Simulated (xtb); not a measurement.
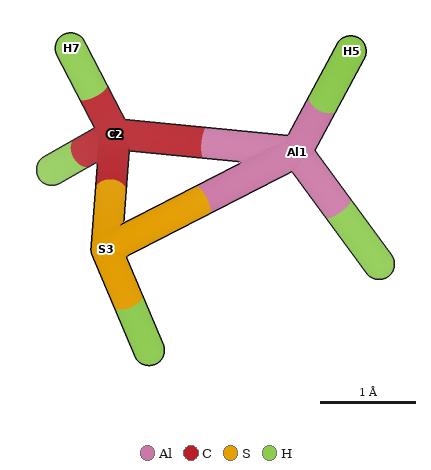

Fig. 1: The structure as given in the input (stick view, seen at a tilt; atoms are numbered from 1 in the order of the input). Sticks mark near contacts. Bond lengths as drawn: Al–C 2.00 Å, Al–H 1.54 to 1.55 Å, Al–S 2.42 Å, C–H 1.09 to 1.10 Å, C–S 1.89 Å and H–S 1.34 Å.

# CH5AlS: energy and gradient calculation

The run: energy and gradient calculation of CH5AlS. Method and program: GFN2-xTB (xtb 6.7.1 later snapshot).

The geometry comes from this level: GFN2-xTB.

**Input file (input.xyz)**
```
8
CH5AlS
Al    -0.759460     0.435190    -0.755770
C      0.503040     0.439320     0.793350
S      0.939840    -1.162080    -0.107140
H     -2.086430    -0.356560    -0.710220
H     -0.346270     1.222020    -2.012940
H      0.485570     0.211720     1.860920
H      1.385110     1.067130     0.611740
H     -0.121400    -1.856730     0.320060
```

Hardware: 1 thread of Arm Neoverse V2, 24 GiB of memory available, shared host.

Launch command:
```bash
xtb --grad --gfn2 --chrg 0 --uhf 0 --acc 1 -P 1 -- input.xyz | tee xtb.out
```

**The program's output**
```
* xtb version 6.7.1
   ID    Z sym.   atoms
    1   13 Al     1
    2    6 C      2
    3   16 S      3
    4    1 H      4-8

           -------------------------------------------------
          |                Calculation Setup                |
           -------------------------------------------------

          program call               : xtb --grad --gfn2 --chrg 0 --uhf 0 --acc 1 -P 1 -- input.xyz
          coordinate file            : input.xyz
          omp threads                :                     1

           -------------------------------------------------
          |                 G F N 2 - x T B                 |
           -------------------------------------------------

      * Hamiltonian:
        H0-scaling (s, p, d)           1.850000    2.230000    2.230000
        zeta-weighting                 0.500000
      * Dispersion:
        s8                             2.700000
        a1                             0.520000
        a2                             5.000000
        s9                             5.000000
      * Repulsion:
        kExp                           1.500000    1.000000
        rExp                           1.000000
      * Coulomb:
        alpha                          2.000000
        third order                    shell-resolved
        anisotropic                    true
        a3                             3.000000
        a5                             4.000000
        cn-shift                       1.200000
        cn-exp                         4.000000
        max-rad                        5.000000

          ...................................................
          :                      SETUP                      :
          :.................................................:
          :  # basis functions                  29          :
          :  # atomic orbitals                  27          :
          :  # shells                           13          :
          :  # electrons                        18          :
          :  max. iterations                   250          :
          :  Hamiltonian                  GFN2-xTB          :
          :  restarted?                      false          :
          :  GBSA solvation                  false          :
          :  PC potential                    false          :
          :  electronic temp.          300.0000000     K    :
          :  accuracy                    1.0000000          :
          :  -> integral cutoff          0.2500000E+02      :
          :  -> integral neglect         0.1000000E-07      :
          :  -> SCF convergence          0.1000000E-05 Eh   :
          :  -> wf. convergence          0.1000000E-03 e    :
          :  Broyden damping             0.4000000          :
          :  net charge                          0          :
          :  unpaired electrons                  0          :
          ...................................................

 iter      E             dE          RMSdq      gap      omega  full diag
   1     -8.9908158 -0.899082E+01  0.144E+01    3.90       0.0  T
   2     -9.0376378 -0.468219E-01  0.956E+00    4.10       1.0  T
   3     -9.0205451  0.170926E-01  0.516E+00    3.90       1.0  T
   4     -9.0500736 -0.295285E-01  0.187E+00    4.16       1.0  T
   5     -9.0538819 -0.380827E-02  0.747E-01    4.24       1.0  T
   6     -9.0547606 -0.878713E-03  0.315E-01    4.20       1.0  T
   7     -9.0549528 -0.192185E-03  0.185E-01    4.21       1.0  T
   8     -9.0549674 -0.146158E-04  0.767E-02    4.21       1.0  T
   9     -9.0549714 -0.392730E-05  0.910E-03    4.21       3.9  T
  10     -9.0549714 -0.168748E-07  0.418E-03    4.21       8.5  T
  11     -9.0549714 -0.374273E-08  0.166E-03    4.21      21.4  T
  12     -9.0549714 -0.354866E-08  0.406E-04    4.21      87.0  T
  13     -9.0549714 -0.147724E-09  0.791E-05    4.21     447.0  T

   *** convergence criteria satisfied after 13 iterations ***

         #    Occupation            Energy/Eh            Energy/eV
      -------------------------------------------------------------
         1        2.0000           -0.7356180             -20.0172
       ...           ...                  ...                  ...
         3        2.0000           -0.5244340             -14.2706
         4        2.0000           -0.5186023             -14.1119
         5        2.0000           -0.4792285             -13.0405
         6        2.0000           -0.4662930             -12.6885
         7        2.0000           -0.4252131             -11.5706
         8        2.0000           -0.4113150             -11.1925
         9        2.0000           -0.3848021             -10.4710 (HOMO)
        10                         -0.2300423              -6.2598 (LUMO)
        11                         -0.2087638              -5.6808
        12                         -0.1920858              -5.2269
        13                         -0.1620626              -4.4099
        14                         -0.1460417              -3.9740
       ...                                ...                  ...
        27                          1.0022770              27.2733
      -------------------------------------------------------------
                  HL-Gap            0.1547598 Eh            4.2112 eV
             Fermi-level           -0.3074222 Eh           -8.3654 eV

 SCC (total)                   0 d,  0 h,  0 min,  0.003 sec
 SCC setup                      ...        0 min,  0.000 sec (  1.557%)
 Dispersion                     ...        0 min,  0.000 sec (  0.652%)
 classical contributions        ...        0 min,  0.000 sec (  0.157%)
 integral evaluation            ...        0 min,  0.000 sec ( 13.396%)
 iterations                     ...        0 min,  0.002 sec ( 61.461%)
 molecular gradient             ...        0 min,  0.001 sec ( 21.277%)
 printout                       ...        0 min,  0.000 sec (  1.227%)

         :::::::::::::::::::::::::::::::::::::::::::::::::::::
         ::                     SUMMARY                     ::
         :::::::::::::::::::::::::::::::::::::::::::::::::::::
         :: total energy              -8.984242863348 Eh    ::
         :: gradient norm              0.000565367140 Eh/a0 ::
         :: HOMO-LUMO gap              4.211227996373 eV    ::
         ::.................................................::
         :: SCC energy                -9.054969712518 Eh    ::
         :: -> isotropic ES            0.030444983717 Eh    ::
         :: -> anisotropic ES          0.003265486790 Eh    ::
         :: -> anisotropic XC         -0.001859701041 Eh    ::
         :: -> dispersion             -0.004289079818 Eh    ::
         :: repulsion energy           0.070726849171 Eh    ::
         :: add. restraining           0.000000000000 Eh    ::
         :: total charge              -0.000000000000 e     ::
         :::::::::::::::::::::::::::::::::::::::::::::::::::::

           -------------------------------------------------
          |                Property Printout                |
           -------------------------------------------------

    * Orbital Energies and Occupations

         #    Occupation            Energy/Eh            Energy/eV
      -------------------------------------------------------------
         1        2.0000           -0.7356180             -20.0172
         2        2.0000           -0.5939556             -16.1624
         3        2.0000           -0.5244340             -14.2706
         4        2.0000           -0.5186023             -14.1119
         5        2.0000           -0.4792285             -13.0405
         6        2.0000           -0.4662930             -12.6885
         7        2.0000           -0.4252131             -11.5706
         8        2.0000           -0.4113150             -11.1925
         9        2.0000           -0.3848021             -10.4710 (HOMO)
        10                         -0.2300423              -6.2598 (LUMO)
        11                         -0.2087638              -5.6808
        12                         -0.1920858              -5.2269
        13                         -0.1620626              -4.4099
        14                         -0.1460417              -3.9740
        15                         -0.1285994              -3.4994
        16                         -0.1082755              -2.9463
        17                         -0.0310710              -0.8455
        18                         -0.0250098              -0.6806
        19                          0.0181536               0.4940
        20                          0.0912634               2.4834
       ...                                ...                  ...
        27                          1.0022770              27.2733
      -------------------------------------------------------------
                  HL-Gap            0.1547598 Eh            4.2112 eV
             Fermi-level           -0.3074222 Eh           -8.3654 eV

     #   Z          covCN         q      C6AA      α(0)
     1  13          3.403     0.369    93.359    19.689
     2   6          3.643    -0.139    23.576     6.980
     3  16          2.686    -0.202   149.630    20.588
     4   1          0.882    -0.162     8.360     4.526
     5   1          0.883    -0.150     7.737     4.354
     6   1          0.924     0.057     2.239     2.340
     7   1          0.924     0.067     2.123     2.279
     8   1          0.922     0.161     1.318     1.796

 Mol. C6AA /au·bohr⁶  :       1311.575536
 Mol. C8AA /au·bohr⁸  :      56658.667374
 Mol. α(0) /au        :         62.551749

Wiberg/Mayer (AO) data.
largest (>0.10) Wiberg bond orders for each atom

 ---------------------------------------------------------------------------
     #   Z sym  total        # sym  WBO       # sym  WBO       # sym  WBO
 ---------------------------------------------------------------------------
     1  13      3.204 --     2      0.897     5      0.889     4      0.886
                             3      0.400
     2   6      3.781 --     3      0.951     6      0.945     7      0.922
                             1      0.897
     3  16      2.327 --     2      0.951     8      0.931     1      0.400
     4   1      0.974 --     1      0.886
     5   1      0.977 --     1      0.889
     6   1      0.997 --     2      0.945
     7   1      0.996 --     2      0.922
     8   1      0.974 --     3      0.931
 ---------------------------------------------------------------------------

Topologies differ in total number of bonds
Writing topology from bond orders to xtbtopo.mol

molecular dipole:
                 x           y           z       tot (Debye)
 q only:       -0.093      -0.017       0.468
   full:       -0.154       0.093       0.605       1.604
molecular quadrupole (traceless):
                xx          xy          yy          xz          yz          zz
 q only:       -1.763       0.810       2.202      -0.360       0.557      -0.439
  q+dip:       -1.591       3.676       0.445       0.398      -0.548       1.147
   full:       -1.975       0.417       2.819       0.022       1.097      -0.844

           -------------------------------------------------
          | TOTAL ENERGY               -8.984242863348 Eh   |
          | GRADIENT NORM               0.000565367140 Eh/α |
          | HOMO-LUMO GAP               4.211227996373 eV   |
           -------------------------------------------------

------------------------------------------------------------------------
------------------------------------------------------------------------
 total:
 *  cpu-time:     0 d,  0 h,  0 min,  0.009 sec
 * ratio c/w:     1.000 speedup
 SCF:
 *  cpu-time:     0 d,  0 h,  0 min,  0.003 sec
 * ratio c/w:     1.000 speedup
```

**Standard error**
```
normal termination of xtb
```

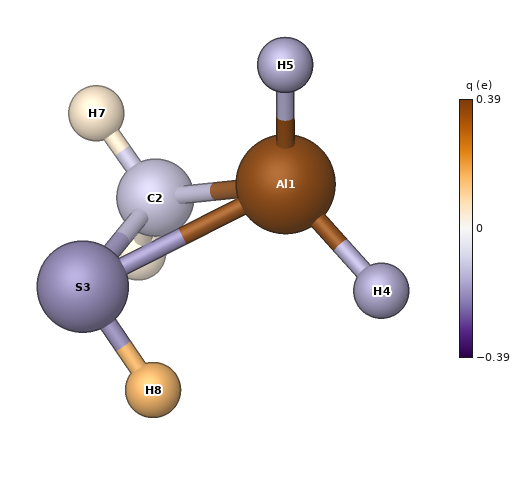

Fig. 2: Mulliken charges, as the colour of each atom (ball-and-stick view, seen at a tilt; atoms are numbered from 1 in the order of the input). By element: Al +0.37, C −0.14, S −0.20 and H −0.16 to +0.16 e.

**Summary**

| quantity | value |
| --- | --- |
| outcome | converged |
| electrons treated | 18 |
| total energy | −8.984243 hartree |
| dispersion energy | −0.004289 hartree |
| basis functions | 29 |
| largest force | 0.015 eV/Å |
| HOMO | −10.47 eV |
| LUMO | −6.26 eV |
| dipole moment | 1.60 D |
| peak memory | 0.076 GiB |
